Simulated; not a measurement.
# 6 CH3OH in a periodic box: molecular dynamics, part 2 of 3

Purpose: to see how the packed molecules move, order and perhaps react. The start is relaxed first. Runs: 220 steps of 0.5 fs under a Langevin thermostat at 1500 K; 310 steps of 0.75 fs at constant energy, with velocities drawn for 1500 K. The molecules were packed at random to 0.794 g/cm³.

DFT PBE, plane waves, PAW, scalar-relativistic, no spin polarisation.

### 6 What the atoms did

One step in 9; energies are changes from step 0; msd is the mean square displacement from the start, the centre of mass held:

| time (fs) | T (K) | potential energy change (meV/atom) | msd H (Å²) | msd O (Å²) | msd C (Å²) |
| --- | --- | --- | --- | --- | --- |
| 0.0 | 1458 | 0.0 | 0.000 | 0.000 | 0.000 |
| 4.5 | 868 | 71.4 | 0.037 | 0.003 | 0.006 |
| 9.0 | 902 | 75.4 | 0.080 | 0.011 | 0.018 |
| 13.5 | 1014 | 62.8 | 0.155 | 0.022 | 0.032 |
| 18.0 | 934 | 88.9 | 0.254 | 0.037 | 0.048 |
| 22.5 | 1207 | 85.4 | 0.339 | 0.058 | 0.075 |
| 27.0 | 1179 | 100.1 | 0.416 | 0.085 | 0.126 |
| 31.5 | 1141 | 99.9 | 0.470 | 0.112 | 0.188 |
| 36.0 | 1209 | 96.8 | 0.567 | 0.137 | 0.235 |
| 40.5 | 911 | 140.5 | 0.687 | 0.164 | 0.275 |
| 45.0 | 1003 | 109.4 | 0.774 | 0.187 | 0.299 |
| 49.5 | 957 | 119.3 | 0.872 | 0.207 | 0.308 |
| 54.0 | 999 | 131.2 | 0.947 | 0.230 | 0.303 |
| 58.5 | 1283 | 106.0 | 1.008 | 0.251 | 0.308 |
| 63.0 | 1265 | 130.8 | 1.085 | 0.276 | 0.343 |
| 67.5 | 1403 | 119.3 | 1.195 | 0.301 | 0.387 |
| 72.0 | 1416 | 139.7 | 1.351 | 0.338 | 0.419 |
| 76.5 | 1282 | 174.1 | 1.575 | 0.394 | 0.435 |
| 81.0 | 1702 | 142.4 | 1.707 | 0.467 | 0.450 |
| 85.5 | 1745 | 139.3 | 1.928 | 0.553 | 0.458 |
| 90.0 | 1279 | 178.6 | 2.027 | 0.643 | 0.497 |
| 94.5 | 1508 | 142.8 | 2.161 | 0.716 | 0.539 |
| 99.0 | 1403 | 152.9 | 2.371 | 0.786 | 0.578 |
| 103.5 | 1634 | 134.4 | 2.379 | 0.882 | 0.639 |
| 108.0 | 1488 | 155.5 | 2.577 | 0.983 | 0.681 |
| 110.0 | 1391 | 166.4 | 2.670 | 1.033 | 0.701 |

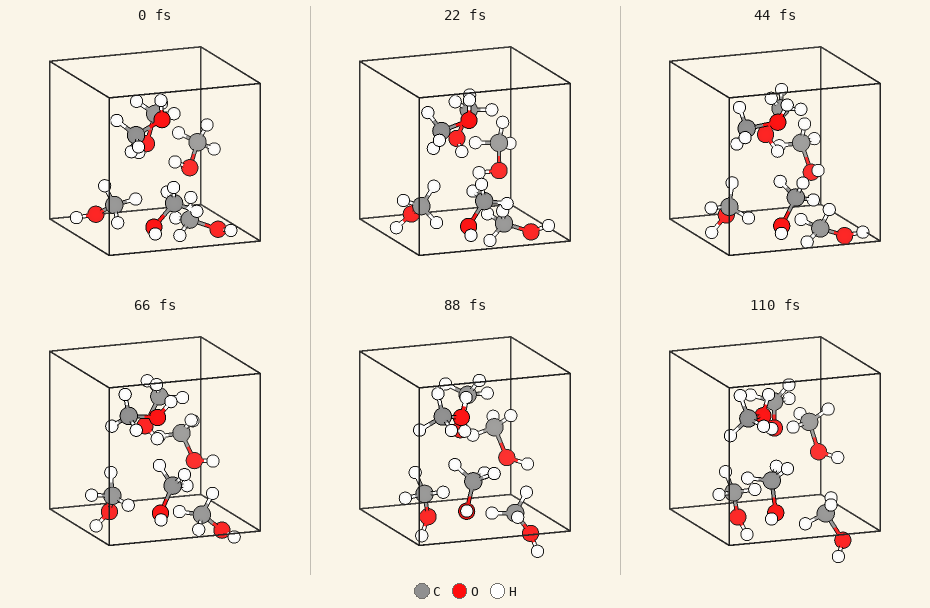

The system at six times, viewed slightly off an axis. Each atom of the cell is drawn once. Atoms are followed across the cell's faces. Sticks are the contacts of the first frame, kept unless stretched by 40 %.

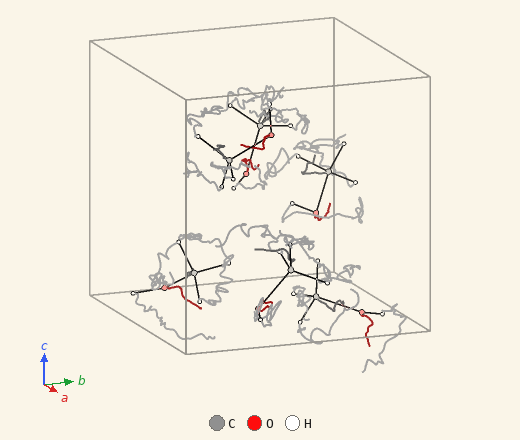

The track of every atom over the whole run, drawn from its starting place (pale balls).

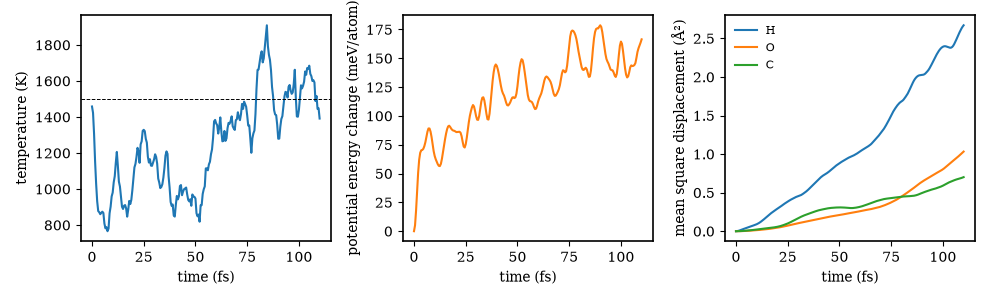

Time series of the run, each on its own scale. The dashed line is the set temperature.

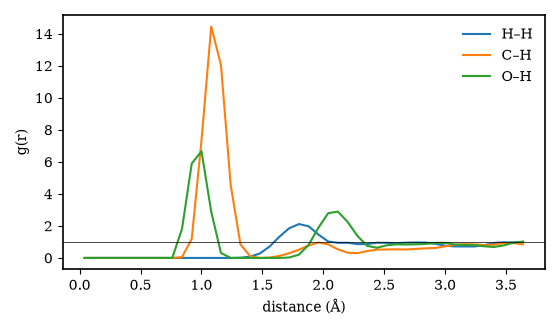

Pair distribution functions over the second half of the run, in bins of 0.08 Å, lightly smoothed, out to 3.7 Å.

First peaks of g(r) (not always the tallest), and, where a minimum follows, the mean number of second-named atoms round a first-named one up to the next minimum:

```csv
pair,peak (Å),height,minimum (Å),neighbours
H–H,1.80,2.1,3.24,7.4
C–H,1.08,14.4,1.48,3.0
O–H,1.00,6.7,1.24,1.0
```

### 7 Snapshots as a file

Extended XYZ, with forces in eV/Å:

```xyz
36
Lattice="7.380 0.000 0.000 0.000 7.380 0.000 0.000 0.000 7.380" Properties=species:S:1:pos:R:3:forces:R:3 pbc="T T T" time_fs=36.5 T=1195 dE=3.6671
C     4.708    5.185    0.131    0.492    0.146   -1.544
O     4.540    6.503   -0.391   -2.269   -0.479   -0.832
H     3.777    4.691    0.373   -0.539   -0.019    0.052
H     5.311    6.892   -0.033    1.155    1.428    0.403
H     5.192    4.681   -0.746    0.229   -0.714    1.428
H     5.274    5.409    1.018    0.736   -1.213    0.708
C     2.939    4.020    5.329    1.996    1.577    0.281
O     2.586    3.492    4.097   -0.672   -1.056   -1.569
H     2.033    4.534    5.673    0.007   -0.485    0.971
H     3.204    3.752    3.409    0.322   -0.119   -0.006
H     3.439    3.215    5.991   -0.976    1.326   -0.603
H     3.673    4.922    5.149   -0.805   -1.499    0.579
C     3.493    1.330    1.065    2.453   -1.109    2.260
O     2.289    1.596    0.499   -1.804   -0.519   -2.161
H     3.390    1.549    2.144    0.479    0.815   -0.098
H     2.112    0.847   -0.133   -0.089    0.963    0.547
H     3.657    0.230    1.151    0.150    0.639   -0.450
H     4.405    1.811    0.571   -0.965   -0.318    0.534
C     6.562    0.985    5.537   -0.034    0.329    2.553
O     6.727    2.437    5.750   -0.424   -1.310   -0.136
H     5.936    0.802    4.680   -0.369    0.175   -0.489
H     7.047    2.618    6.681   -0.275   -0.607   -0.442
H     7.523    0.504    5.398    0.637   -0.090   -0.368
H     6.102    0.331    6.430    0.952    2.123   -1.771
C     0.766    5.944    3.054    0.926    4.022    0.205
O     1.715    6.015    1.959   -1.877   -0.531   -1.097
H     0.402    7.027    2.982   -0.941   -1.308   -0.029
H     2.551    5.691    2.235    1.229   -0.802    0.602
H    -0.051    5.191    3.127    1.063    0.407   -0.139
H     1.388    6.169    3.926   -0.306   -1.148    0.799
C     6.913    3.148    2.154    0.067    1.924   -1.992
O     7.242    2.363    0.987    0.713   -0.352    2.359
H     5.945    3.100    2.521   -2.412   -1.603    0.794
H     8.158    2.087    1.301   -0.573   -0.287   -1.598
H     7.589    3.127    2.977    0.976   -0.540    0.637
H     6.815    4.192    1.837    0.751    0.233   -0.388
36
Lattice="7.380 0.000 0.000 0.000 7.380 0.000 0.000 0.000 7.380" Properties=species:S:1:pos:R:3:forces:R:3 pbc="T T T" time_fs=73.5 T=1485 dE=4.9928
C     5.046    5.264    0.343   -0.381   -0.161   -1.359
O     4.688    6.345   -0.678    0.511   -2.243    1.601
H     4.240    4.495    0.577    0.782    0.373   -1.532
H     5.552    6.384   -1.110   -0.078    0.480   -0.376
H     6.107    4.876    0.178   -1.446    0.086   -0.142
H     5.037    5.691    1.294    0.458    1.627    1.903
C     2.773    4.008    5.369   -0.146    1.189    2.209
O     2.860    3.450    4.136   -0.051   -1.616   -3.337
H     1.882    3.649    5.986    0.531    0.515   -1.271
H     3.770    3.481    3.745   -0.838    0.121    0.849
H     3.598    3.600    5.949    0.487    0.634    0.596
H     2.784    5.138    5.263    0.089   -0.848    0.776
C     3.220    1.549    1.097    3.530    2.557    2.866
O     2.455    1.896    0.060   -3.428    0.619   -1.532
H     2.797    2.034    2.096    0.106   -1.837   -1.367
H     2.489    1.272   -0.648    0.224   -0.874   -0.835
H     3.573    0.446    1.071   -0.161    1.806    0.453
H     4.063    2.434    0.981   -0.196   -2.690    0.689
C     7.051    0.923    5.769   -2.221    2.663   -2.059
O     6.514    2.436    5.400    0.978   -1.363    1.450
H     6.251    0.306    5.239    0.989    0.534    0.868
H     6.449    2.911    6.303    0.356   -1.290   -1.280
H     8.033    0.707    5.318   -0.166    0.447    0.235
H     6.971    1.044    6.829    0.066   -1.016    0.667
C     0.858    5.967    3.128    0.462   -0.960    1.194
O     1.479    6.306    1.904   -0.984   -0.730    0.131
H    -0.030    6.498    3.462   -0.224    0.812   -0.351
H     1.952    7.073    2.171    1.081    1.503   -0.248
H     0.588    4.943    3.155   -0.590   -1.064   -0.771
H     1.559    5.860    3.971    0.345    0.986    0.045
C     6.712    3.115    2.415   -1.127   -5.098   -2.243
O     7.070    2.319    1.085   -2.425    1.614    0.165
H     6.217    2.248    3.086    0.299    2.523   -1.310
H     7.845    1.772    0.890    0.949    0.476    1.270
H     7.634    3.276    2.830    2.230    0.900    1.304
H     6.187    4.001    2.013   -0.011   -0.674    0.742
36
Lattice="7.380 0.000 0.000 0.000 7.380 0.000 0.000 0.000 7.380" Properties=species:S:1:pos:R:3:forces:R:3 pbc="T T T" time_fs=110.0 T=1391 dE=5.9920
C     5.151    5.388    0.368    0.540    2.171   -2.019
O     5.231    6.191   -0.950    2.571   -1.940    0.097
H     5.001    4.454   -0.072   -1.234   -2.033    0.343
H     5.972    5.682   -1.494   -2.062    1.487    1.466
H     6.052    5.287    0.980    0.426    0.691   -0.149
H     4.372    5.956    0.858   -0.537   -0.606    0.458
C     2.567    3.883    5.141   -4.794    2.025    5.416
O     3.220    3.639    4.074    3.443   -0.706   -5.339
H     1.774    3.039    5.341    1.254    1.467    0.580
H     4.043    3.191    4.276    0.562   -0.393   -0.085
H     3.105    4.393    5.997    0.342   -1.697    0.105
H     1.995    4.841    5.057   -0.505   -0.695   -0.578
C     2.943    1.749    1.163    3.197   -0.250    3.328
O     2.597    2.102   -0.098    0.919   -0.111   -2.987
H     1.969    1.748    1.912    2.576    0.310   -1.710
H     3.429    2.218   -0.730   -2.196   -0.424    2.046
H     3.629    0.779    1.317   -1.959    0.583   -0.572
H     3.899    2.416    1.466   -2.560   -0.434    0.357
C     7.147    0.823    5.694    0.420    0.906   -0.798
O     6.046    1.966    5.456    2.678   -1.381    1.761
H     6.972    0.016    4.918   -0.358    1.311    1.483
H     6.070    2.234    6.430   -0.558    0.274   -1.206
H     8.347    1.095    5.579   -2.947    0.245    0.296
H     6.949    0.506    6.745    0.279   -0.229   -0.919
C     0.828    6.281    3.562   -0.200   -1.077   -2.749
O     1.044    6.654    2.179   -0.243    0.903   -1.051
H    -0.319    6.284    3.683    1.552   -0.662   -0.071
H     1.769    7.303    2.021   -0.401   -0.575    0.604
H     1.367    5.286    3.536   -1.116    0.880    1.093
H     1.238    7.046    4.187    0.619    0.042    0.761
C     6.304    2.298    2.453   -4.472    0.806   -0.572
O     6.320    2.484    0.927   -0.243    0.720    2.751
H     5.980    1.248    2.584    0.922    0.257    0.475
H     7.104    1.972    0.868    1.716   -0.893   -1.273
H     6.985    2.795    3.119    1.720   -0.290   -0.306
H     5.393    2.879    2.854    0.651   -0.683   -1.032
```

Reading of run 1. Against a set 1500 K the second half averages 1462 K with a spread of 168 K (in equilibrium 36 atoms would scatter by about 204 K, over a far longer run). Over the second half H atoms stand 1.3 Å (root mean square) from where they began, and the farthest move is 2.6 Å.

### 8 Run 2

310 steps of 0.75 fs at constant energy, with velocities drawn for 1500 K, starting from the last frame of an earlier run, with new velocities.

Input file input.yaml:

```yaml
accuracy: low
crystal:
  lattice:
    - [7.380323, 0.0, 0.0]
    - [0.0, 7.380323, 0.0]
    - [0.0, 0.0, 7.380323]
  atoms:
    - { symbol: C, position: [0.69797729, 0.72997837, 0.04980083] }
    - { symbol: O, position: [0.70872734, 0.83888173, -0.12867823] }
    - { symbol: H, position: [0.67761261, 0.60350046, -0.0097272] }
    - { symbol: H, position: [0.80912459, 0.76984896, -0.20245215] }
    - { symbol: H, position: [0.82004829, 0.71636414, 0.13273576] }
    - { symbol: H, position: [0.59237395, 0.80698147, 0.11625719] }
    - { symbol: C, position: [0.34776154, 0.52616213, 0.69662949] }
    - { symbol: O, position: [0.43622121, 0.49309461, 0.5520118] }
    - { symbol: H, position: [0.24029874, 0.41176122, 0.72369214] }
    - { symbol: H, position: [0.54773692, 0.43236098, 0.57932699] }
    - { symbol: H, position: [0.42069389, 0.59525497, 0.81257855] }
    - { symbol: H, position: [0.27033309, 0.65592494, 0.68525858] }
    - { symbol: C, position: [0.3987959, 0.23693212, 0.15764197] }
    - { symbol: O, position: [0.35194121, 0.2848101, -0.01331434] }
    - { symbol: H, position: [0.26678636, 0.23683477, 0.25904126] }
    - { symbol: H, position: [0.46457525, 0.30058809, -0.09893862] }
    - { symbol: H, position: [0.49168884, 0.10552401, 0.17845607] }
    - { symbol: H, position: [0.52824302, 0.32736617, 0.19856997] }
    - { symbol: C, position: [0.96840777, 0.11155957, 0.77148428] }
    - { symbol: O, position: [0.81916698, 0.2664196, 0.73922354] }
    - { symbol: H, position: [0.94461967, 0.00219553, 0.6663493] }
    - { symbol: H, position: [0.82248992, 0.30273315, 0.87121617] }
    - { symbol: H, position: [1.13100928, 0.14834928, 0.75590485] }
    - { symbol: H, position: [0.94160913, 0.06857726, 0.91397653] }
    - { symbol: C, position: [0.11218079, 0.85108809, 0.48267772] }
    - { symbol: O, position: [0.14146134, 0.90151773, 0.29524742] }
    - { symbol: H, position: [-0.04326506, 0.85140672, 0.49905375] }
    - { symbol: H, position: [0.23969727, 0.98955272, 0.27379545] }
    - { symbol: H, position: [0.18519389, 0.71620914, 0.47905058] }
    - { symbol: H, position: [0.16769793, 0.95471045, 0.56736961] }
    - { symbol: C, position: [0.8541269, 0.31135068, 0.33231018] }
    - { symbol: O, position: [0.856297, 0.33650438, 0.12560582] }
    - { symbol: H, position: [0.81031838, 0.16908551, 0.35012589] }
    - { symbol: H, position: [0.96259263, 0.26719926, 0.1176367] }
    - { symbol: H, position: [0.94636873, 0.37876348, 0.422598] }
    - { symbol: H, position: [0.7307799, 0.39013041, 0.38665005] }
basis:
  ecutwfc: 420.0
kpoints:
  mp_grid: { grid: [1, 1, 1] }
hamiltonian:
  xc: pbe
scf:
  occupations: { method: fermi_dirac, width: 0.05 }
  lower_state_search: "off"
md:
  timestep: 0.75
  n_steps: 310
  ensemble: nve
  temperature: 1500.0
  initial_velocities: maxwell_boltzmann
  seed: 67200
```

The run is started by

```sh
$ dft run input.yaml --threads 1 --pin off --max-ram 3072MiB --backend cpu --events-out ev --progress --plain --runs-dir out
```

Log, cut to the lines that bear on the results:

```text
Warning: md: disabling space-group detection — thermal motion breaks the input geometry's symmetry, so no spatial operation reduces the k-mesh or symmetrises the density; time reversal is kept, so that k and −k are solved as one point where they differ and the mesh holds both, and exact [...]
Warning: RAYON_NUM_THREADS=1 ignored (pool sized by the plan → 1); use --threads N
[...]
Pseudopotentials: kind: paw
Pseudopotential: C, paw, valence charge 4, recommended cutoff 420 eV (normal), C.paw
Pseudopotential: O, paw, valence charge 6, recommended cutoff 420 eV (normal), O.paw
[...]
Symmetry: 1 space group operations
k-points: 1
[...]
SCF iter   1: F=—  HF=-5286.645091 eV  |F-HF|=—  |Δ(HF+E_count)|=         —  Δρ=5.88e-3  dr2=1.61e-1  ethr=1.77e-3  ⟨swp⟩=6.0  Hψ=367  notcnv=0  defer=6
[...]
md step     0: t =     0.00 fs  T =  1500.0 K  F+E_penalty+E_count = -5286.60214656 eV  E_kin = 6.786150 eV  conserved = -5279.81599661 eV  (9 SCF iters)
[...]
md step     6: t =     4.50 fs  T =  1702.8 K  F+E_penalty+E_count = -5287.53594008 eV  E_kin = 7.703480 eV  conserved = -5279.83246008 eV  (7 SCF iters)
md step     7: t =     5.25 fs  T =  1674.9 K  F+E_penalty+E_count = -5287.40424676 eV  E_kin = 7.577296 eV  conserved = -5279.82695123 eV  (9 SCF iters)
```

### 9 The log goes on: dynamics from the last frame of the run before

Output, continued, cut to the lines that bear on the results:

```text
md step     8: t =     6.00 fs  T =  1592.1 K  F+E_penalty+E_count = -5287.01332566 eV  E_kin = 7.202722 eV  conserved = -5279.81060326 eV  (8 SCF iters)
[...]
md step    22: t =    16.50 fs  T =  1384.7 K  F+E_penalty+E_count = -5286.05613016 eV  E_kin = 6.264679 eV  conserved = -5279.79145147 eV  (7 SCF iters)
[...]
  atom   4  H     -0.70198595     1.10723503    -3.28397345
  atom   5  H     -0.29944755    -0.54380429    -1.27099462
  atom   6  H     -0.78791699    -0.75422332     0.02047321
  atom   7  C      5.04367633    -1.99657775    -2.63202470
  atom   8  O     -1.65102542     4.33111572     1.12772663
[...]
--- MD trajectory: 310 steps, t = 0.0 → 232.5 fs ---
  final state: T = 1357.9 K   F+E_penalty+E_count = -5285.93945358 eV   E_kin = 6.143154 eV
  conserved energy: peak-to-peak 7.089e-2 eV (1.969e-3 eV/atom) over 232.5 fs
```

Wall time 11 min (1 thread of Intel Xeon Platinum 8259CL at 2.50GHz (Skylake/Cascade Lake), shared host); peak memory 0.53 GiB.

### 10 What the atoms did

One step in 16; energies are changes from step 0; msd is the mean square displacement from the start, the centre of mass held:

```csv
time (fs),T (K),potential energy change (meV/atom),total energy change (meV/atom),msd H (Å²),msd O (Å²),msd C (Å²)
0.0,1500,0.0,0.00,0.000,0.000,0.000
12.0,1364,17.7,0.70,0.269,0.043,0.031
24.0,1704,-25.9,-0.21,0.598,0.106,0.098
36.0,1449,6.7,0.32,1.238,0.201,0.275
48.0,1395,13.5,0.32,1.709,0.373,0.438
60.0,1648,-19.0,-0.38,2.369,0.542,0.654
72.0,1413,11.4,0.51,3.029,0.718,0.979
84.0,1448,7.1,0.51,3.530,1.022,1.187
96.0,1631,-15.7,0.72,3.996,1.386,1.407
108.0,1442,7.8,0.60,4.591,1.682,1.777
120.0,1488,1.5,0.08,4.840,2.153,1.952
132.0,1687,-23.9,-0.42,5.351,2.586,1.963
144.0,1466,4.3,0.07,5.362,3.007,2.146
156.0,1552,-7.0,-0.48,5.691,3.412,2.053
168.0,1585,-10.2,0.49,5.239,3.759,1.950
180.0,1596,-12.4,-0.35,5.015,4.156,1.871
192.0,1502,0.0,0.33,4.465,4.487,1.743
204.0,1410,12.0,0.68,4.549,4.639,1.582
216.0,1417,10.9,0.40,4.258,4.734,1.592
228.0,1408,12.3,0.64,4.414,4.745,1.573
232.5,1358,18.4,0.55,4.540,4.723,1.567
```

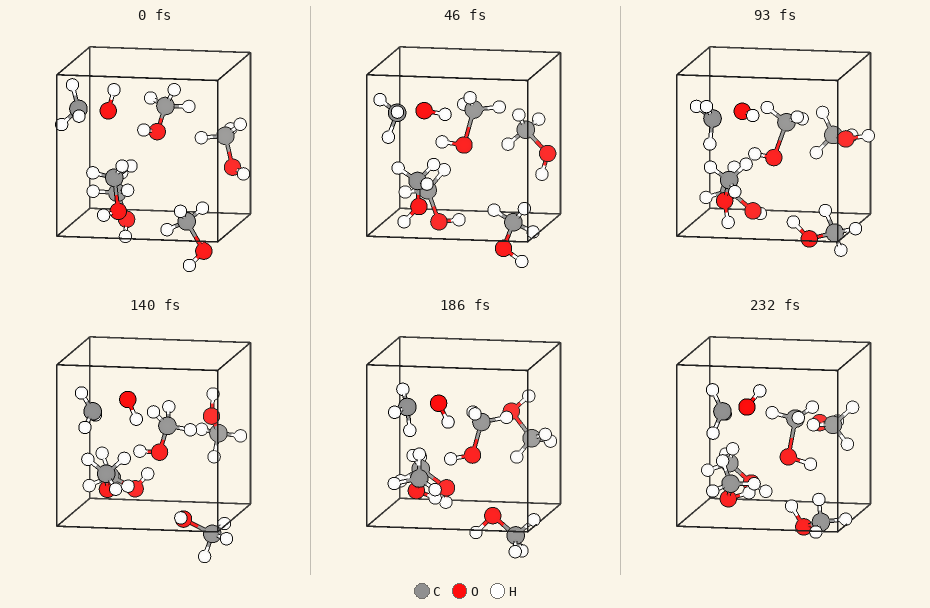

The system at six times, viewed slightly off an axis. Each atom of the cell is drawn once. Atoms are followed across the cell's faces. Sticks are the contacts of the first frame, kept unless stretched by 40 %.

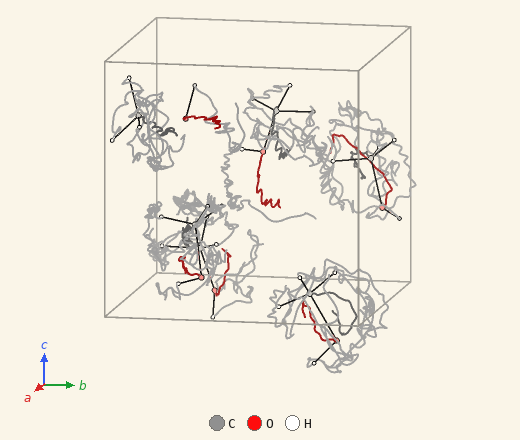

The track of every atom over the whole run, drawn from its starting place (pale balls).

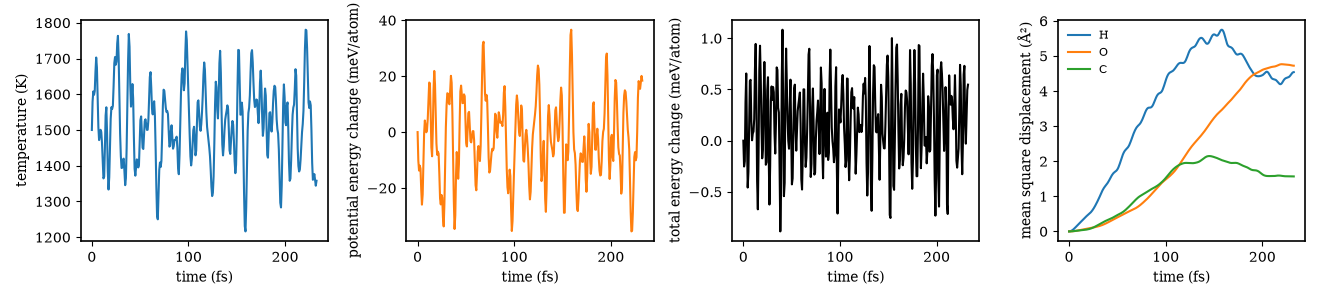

Traces against time; each panel has its own scale.

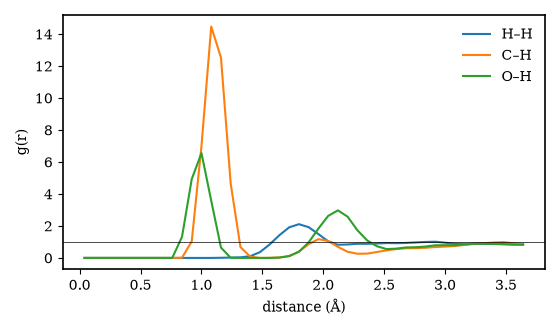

Pair distribution functions over the second half of the run, in bins of 0.08 Å, lightly smoothed, out to 3.7 Å.

First peaks of g(r) (not always the tallest), and, where a minimum follows, the mean number of second-named atoms round a first-named one up to the next minimum:

| pair | peak (Å) | height | minimum (Å) | neighbours |
| --- | --- | --- | --- | --- |
| H–H | 1.80 | 2.1 | - | - |
| C–H | 1.08 | 14.5 | 1.48 | 3.0 |
| O–H | 1.00 | 6.6 | 1.32 | 1.0 |

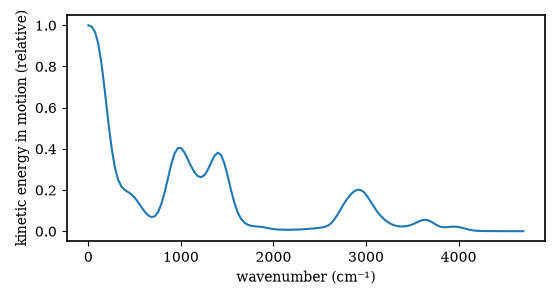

Power spectrum of the mass-weighted velocities; a run of 232 fs resolves no finer than about 290 cm⁻¹.

(Part 2 of 3 ends here.)
